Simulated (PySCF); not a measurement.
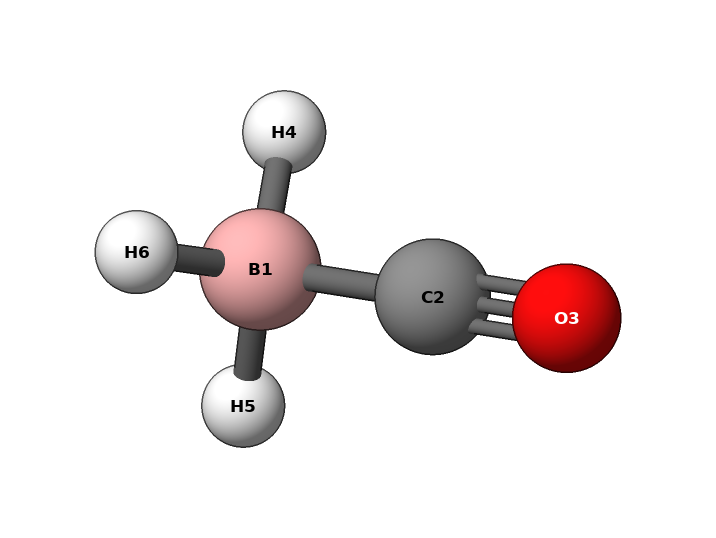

The questions are on ESP-fitted charges. Computed geometry: GFN2-xTB optimisation. No frequency run is at hand to confirm it as a minimum. Method: PBE0/pcSseg-1, gas phase (PySCF 2.14.0).

### Which atom carries the highest charge (most positive or least negative)?

C2 (0.51 e).

### And the lowest?

B1 (−0.33 e).

Give the ESP-fitted charges atom by atom.

| atom | value (e) |
| --- | --- |
| B1 | −0.33 |
| C2 | 0.51 |
| O3 | −0.19 |
| H4 | 0.00 |
| H5 | 0.00 |
| H6 | 0.00 |

The geometry is semi-empirical. Around B such bond lengths and angles can be off by a tenth of an ångström or more and by several degrees, and values that hang on the shape move with them.

Time and hardware: the PBE0/pcSseg-1 NMR shielding run behind this (6 atoms in its input) took 3.1 s on one thread (processor not recorded).
